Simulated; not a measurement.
# One shape, several levels: C6H12 (4-methyl-1-pentene)

Wanted: a comparison of 3 runs (HF/STO-3G, B2PLYP/6-31G*, PBE0/6-31G*) of C6H12 (4-methyl-1-pentene). 

The results are computed with an electronic-structure code.

23 further runs of the same task are left out: 23 set aside as unsound or not needed. Runs told in other sessions of the task aren't counted.

### Step 1. The structure to begin with

C6H12: 18 atoms, total charge 0, spin state singlet. As SMILES, `C=CCC(C)C`. One bond was lengthened or shortened from a relaxed shape.

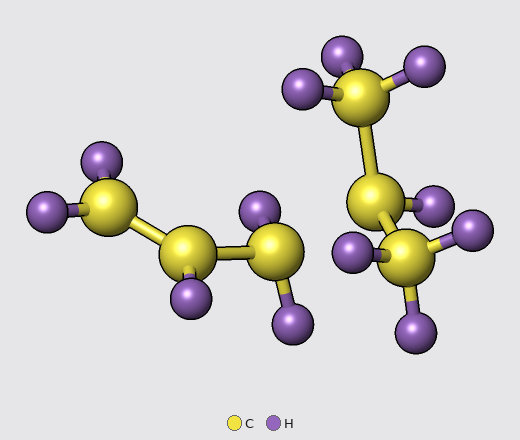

The structure, seen from a chosen angle (carbon yellow, hydrogen purple).

### Step 2. The energy at HF/STO-3G (run 1)

molecule.yaml

```yaml
crystal:
  periodic: [false, false, false]
  atoms:
    - {symbol: C, position_ang: [-0.574704, -0.009641, 2.715025]}
    - {symbol: C, position_ang: [0.328156, -0.100451, 1.748345]}
    - {symbol: C, position_ang: [0.285736, -1.087171, 0.629355]}
    - {symbol: C, position_ang: [0.104050, -0.372110, -0.976910]}
    - {symbol: C, position_ang: [1.264560, 0.546320, -1.333350]}
    - {symbol: C, position_ang: [-1.228550, 0.346760, -1.120500]}
    - {symbol: H, position_ang: [-1.431584, -0.675921, 2.752145]}
    - {symbol: H, position_ang: [-0.490534, 0.727059, 3.505755]}
    - {symbol: H, position_ang: [1.170816, 0.588109, 1.758315]}
    - {symbol: H, position_ang: [1.212716, -1.674261, 0.638575]}
    - {symbol: H, position_ang: [-0.536254, -1.789671, 0.801595]}
    - {symbol: H, position_ang: [0.114000, -1.209600, -1.685410]}
    - {symbol: H, position_ang: [1.275490, 1.437960, -0.700570]}
    - {symbol: H, position_ang: [2.226990, 0.040120, -1.217930]}
    - {symbol: H, position_ang: [1.186800, 0.884930, -2.369440]}
    - {symbol: H, position_ang: [-1.295770, 1.188000, -0.425420]}
    - {symbol: H, position_ang: [-2.066780, -0.322850, -0.909900]}
    - {symbol: H, position_ang: [-1.355550, 0.736340, -2.133740]}
basis:
  gaussian:
    orbitals: STO-3G
hamiltonian:
  xc: hf
accuracy: high
output: {orbitals: {seedname: orbitals}}
```

Launch:

```
$ dft run molecule.yaml --threads 1 --pin off --max-ram 3480MiB --events-out events.jsonl --progress --plain --runs-dir runs
```

The log of the run:

```text
Warning: RAYON_NUM_THREADS=1 ignored (pool sized by the plan → 1); use --threads N
Functional definition: HF
  name "HF"
  exchange = exact_x
  correlation = 0
955 factors; integrals over basis functions are off by at most 4.0e-9 eV
mean field evaluation 1: about -6294.5712 eV, gradient 1.6e1 eV
mean field evaluation 2: about -6294.9182 eV, gradient 1.6e1 eV
mean field evaluation 4: about -6295.9992 eV, gradient 1.3e0 eV
mean field evaluation 8: about -6296.0035 eV, gradient 2.1e-6 eV
mean field -6296.00354409 eV, -231.3738626607 hartree, gradient 6.3e-8 eV, S^2 0.000000; 0 other end points of the search recorded, 0 dependent functions left out
reference -6296.00354409 eV, -231.3738626607 hartree; 24, 24 occupied and 18, 18 virtual orbitals, 955 factors
Total energy: -6296.00354409 eV, -231.3738626607 hartree
```

It took 0.7 s on 1 thread of Arm Neoverse V2, shared host.

### Step 3. A single-point energy at B2PLYP/6-31G(d) (spherical functions) (run 2)

job.yaml

```yaml
crystal:
  periodic: [false, false, false]
  atoms:
    - {symbol: C, position_ang: [-0.574704, -0.009641, 2.715025]}
    - {symbol: C, position_ang: [0.328156, -0.100451, 1.748345]}
    - {symbol: C, position_ang: [0.285736, -1.087171, 0.629355]}
    - {symbol: C, position_ang: [0.104050, -0.372110, -0.976910]}
    - {symbol: C, position_ang: [1.264560, 0.546320, -1.333350]}
    - {symbol: C, position_ang: [-1.228550, 0.346760, -1.120500]}
    - {symbol: H, position_ang: [-1.431584, -0.675921, 2.752145]}
    - {symbol: H, position_ang: [-0.490534, 0.727059, 3.505755]}
    - {symbol: H, position_ang: [1.170816, 0.588109, 1.758315]}
    - {symbol: H, position_ang: [1.212716, -1.674261, 0.638575]}
    - {symbol: H, position_ang: [-0.536254, -1.789671, 0.801595]}
    - {symbol: H, position_ang: [0.114000, -1.209600, -1.685410]}
    - {symbol: H, position_ang: [1.275490, 1.437960, -0.700570]}
    - {symbol: H, position_ang: [2.226990, 0.040120, -1.217930]}
    - {symbol: H, position_ang: [1.186800, 0.884930, -2.369440]}
    - {symbol: H, position_ang: [-1.295770, 1.188000, -0.425420]}
    - {symbol: H, position_ang: [-2.066780, -0.322850, -0.909900]}
    - {symbol: H, position_ang: [-1.355550, 0.736340, -2.133740]}
basis:
  gaussian:
    orbitals: 6-31G_st_-spherical.json
correlation:
  frozen_orbitals: {C: 1, H: 0}
output:
  orbitals: {seedname: orbitals}
accuracy: high
hamiltonian:
  xc: {name: B2PLYP}
```

The basis set 6-31G* is read from a file made from the Basis Set Exchange's data (not shown).

Launch:

```
$ dft run job.yaml --threads 1 --pin off --max-ram 3480MiB --events-out events.jsonl --progress --plain --runs-dir runs
```

The log of the run, cut to the lines that bear on the results:

```text
Warning: RAYON_NUM_THREADS=1 ignored (pool sized by the plan → 1); use --threads N
Functional definition: B2PLYP
  name "B2PLYP"
[...]
2825 factors; integrals over basis functions are off by at most 3.2e-9 eV
[...]
mean field -6401.53724795 eV, -235.2521547443 hartree, gradient 2.3e-8 eV, S^2 0.000000; 0 other end points of the search recorded, 0 dependent functions left out
6 core orbitals not correlated: weight in the atoms' cores, before any rotation towards them, 1.000 or more for the frozen orbitals, at most 0.000 for the correlated occupied ones
reference -6401.53727469 eV, -235.2521557270 hartree; 18, 18 occupied and 84, 84 virtual orbitals, 2825 factors
second order -25.83943042 eV of doubles, -0.00000000 eV of singles
Total energy: -6408.51392090 eV, -235.5085427465 hartree
```

Run time: 18 s. Hardware: 1 thread of Arm Neoverse V2, shared host; peak memory 0.47 GiB.

### Step 4. A single-point energy at PBE0/6-31G(d) (spherical functions) (run 3)

job.yaml, as its differences from that of step 3:

```diff
@@ -24,8 +24,5 @@
     orbitals: 6-31G_st_-spherical.json
-correlation:
-  frozen_orbitals: {C: 1, H: 0}
-output:
-  orbitals: {seedname: orbitals}
+hamiltonian:
+  xc: pbe0
 accuracy: high
-hamiltonian:
-  xc: {name: B2PLYP}
+output: {orbitals: {seedname: orbitals}}
```

The basis set 6-31G* is read from a file made from the Basis Set Exchange's data (not shown).

Launch:

```
$ dft run job.yaml --threads 1 --pin off --max-ram 3480MiB --events-out events.jsonl --progress --plain --runs-dir runs
```

The log of the run:

```text
Warning: RAYON_NUM_THREADS=1 ignored (pool sized by the plan → 1); use --threads N
Functional definition: PBE0
  name "PBE0"
  parameter a = 0.25
  parameter kappa = 0.804
  parameter beta = 0.06672455060314922
  exchange = (1 - a)*pbe_x(kappa = kappa, mu = beta*pi^2/3) + a*exact_x
  correlation = pbe_c(beta = beta)
2825 factors; integrals over basis functions are off by at most 3.2e-9 eV
mean field evaluation 1: about -6400.6891 eV, gradient 5.6e1 eV
mean field evaluation 2: about -6400.2482 eV, gradient 5.7e1 eV
mean field evaluation 4: about -6408.5028 eV, gradient 2.7e0 eV
mean field evaluation 8: about -6408.9611 eV, gradient 2.7e-1 eV
mean field evaluation 16: about -6408.9613 eV, gradient 2.8e-5 eV
mean field -6408.96129275 eV, -235.5249833584 hartree, gradient 5.0e-8 eV, S^2 0.000000; 0 other end points of the search recorded, 0 dependent functions left out
reference -6408.96129487 eV, -235.5249834366 hartree; 24, 24 occupied and 84, 84 virtual orbitals, 2825 factors
Total energy: -6408.96129487 eV, -235.5249834366 hartree
```

It took 14 s on 1 thread of Arm Neoverse V2, shared host; peak memory 0.47 GiB.

### Step 5. All runs side by side

| run | level | frozen core orbitals | energy (Eh) | HOMO energy (eV) | LUMO energy (eV) | HOMO–LUMO gap (eV) | wall time |
| --- | --- | --- | --- | --- | --- | --- | --- |
| 1 | HF/STO-3G | – | -231.373863 | -8.07 | 8.55 | 16.62 | 0.7 s |
| 2 | B2PLYP/6-31G* (spherical functions) | 6 | -235.508543 | -7.78 | 2.36 | 10.14 | 18 s |
| 3 | PBE0/6-31G* (spherical functions) | – | -235.524983 | -6.90 | 0.79 | 7.69 | 14 s |

### Step 6. Summary of results

```
            quantity          value
 run 3: total energy  -235.52498 Eh
  run 3: HOMO energy       -6.90 eV
  run 3: LUMO energy        0.79 eV
run 3: HOMO–LUMO gap        7.69 eV
```

What this shows: The HOMO–LUMO gap runs from 7.69 eV (PBE0/6-31G*) to 16.62 eV (HF/STO-3G). The two ends differ in method and basis. Totals of different functionals can't be ranked against each other. In run 1 the basis is minimal, so the values are rough. All runs together took 33 s, the longest 18 s.
